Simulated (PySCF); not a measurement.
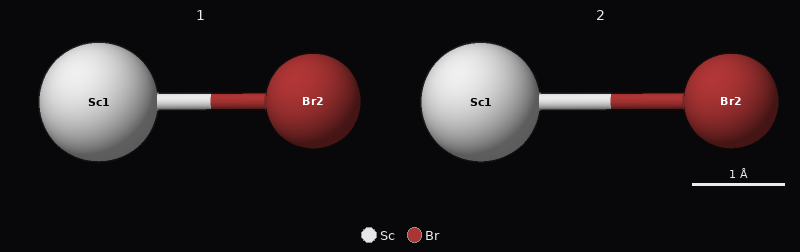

Two geometries of ScBr, drawn at one scale. One is the start of a relaxation, the other its converged end. The picture is a ball-and-stick view, seen face on.

Computed with PBE0-D3(BJ)/def2-SVP geometry optimisation, gas phase in PySCF. 

Q: Which one is relaxed?

A: Structure 1 is the relaxed one. The start comes from GFN2-xTB. The largest moves after the best rigid fit, 0.20 Å, are those of Sc1 and Br2. By element the largest moves are Sc 0.20 Å, Br 0.20 Å. Among the contacts that change: Sc1–Br2 2.759 → 2.364 Å. After 5 geometry steps the energy has fallen by 14.0 kcal/mol. The largest force component goes from 2.3 to 0.0048 eV/Å.

Time and hardware: the PBE0-D3(BJ)/def2-SVP geometry optimisation behind this (2 atoms in its input) took 16 s on one thread (processor not recorded).
